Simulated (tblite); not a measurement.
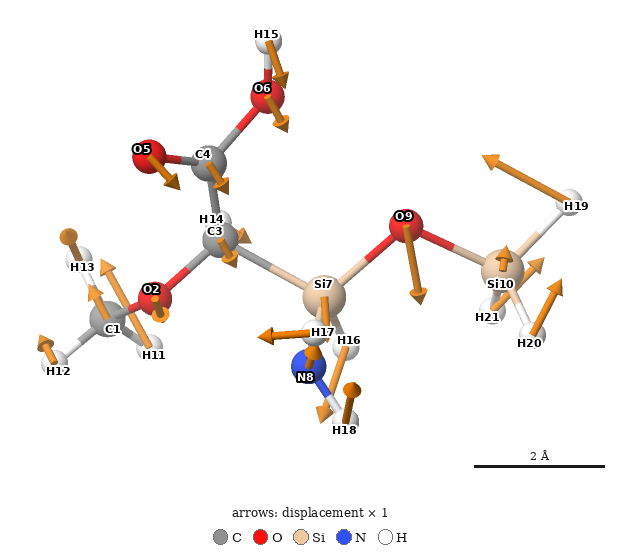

This is a relaxation of C3H11NO4Si2. The starting structure is drawn; orange arrows show the displacements, at their true length. The two geometries are superimposed by the best rigid fit.

The picture is a ball-and-stick view, seen at a tilt.

These are results of GFN2-xTB geometry optimisation, gas phase in tblite 0.8.0, not measurements. 

Describe the change and its energy.

The largest move after the best rigid fit is that of H11, 1.59 Å. By element the largest moves are H 1.59 Å, O 1.39 Å, Si 0.72 Å, C 0.62 Å, N 0.54 Å. Some distances before and after: Si7–Si10 2.795 → 3.186 Å, O9–Si10 1.714 → 1.625 Å, Si7–O9 1.701 → 1.613 Å, Si7–N8 1.790 → 1.714 Å. Bond angles that change, for instance: Si7–O9–Si10 109.9° → 159.4°, C4–O6–H15 126.9° → 109.4°, N8–Si7–H16 110.8° → 120.1°. Among other motions, groups turn about O9–Si10 by about 155°, Si7–O9 by about 130°, O2–C3 by about 60°. After 171 geometry steps the energy has fallen by 162.5 kJ/mol.

Cost: the GFN2-xTB geometry optimisation behind this (21 atoms in its input) needed 3.4 s (wall time) on one thread of Arm Neoverse N1, with a peak memory of 0.18 GiB. The host was shared, so the time is rough.
